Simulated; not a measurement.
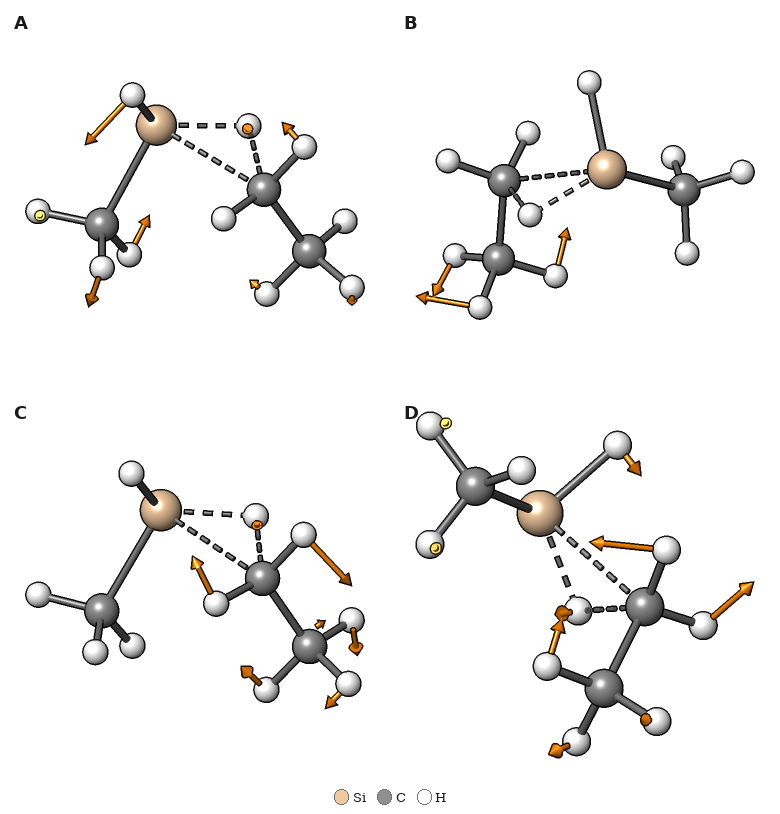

4 normal modes of one molecule or complex, as arrows. Broken sticks mark bonds that form or break. Harmonic vibrations computed with RKS PBE0-D4/def2-TZVP at a stationary point of the same level. It is a saddle point of order 1.

> Match the panels to the wavenumbers 713 cm⁻¹, 911 cm⁻¹, 1242 cm⁻¹, 1484 cm⁻¹.

A: 911 cm⁻¹
B: 1484 cm⁻¹
C: 1242 cm⁻¹
D: 713 cm⁻¹

Run time: the PBE0-D4/def2-TZVP vibrational analysis behind this (14 atoms in its input) took 2.4 min of wall time on 4 threads of Arm Neoverse V2. The host was shared with other jobs. The program was a development build.
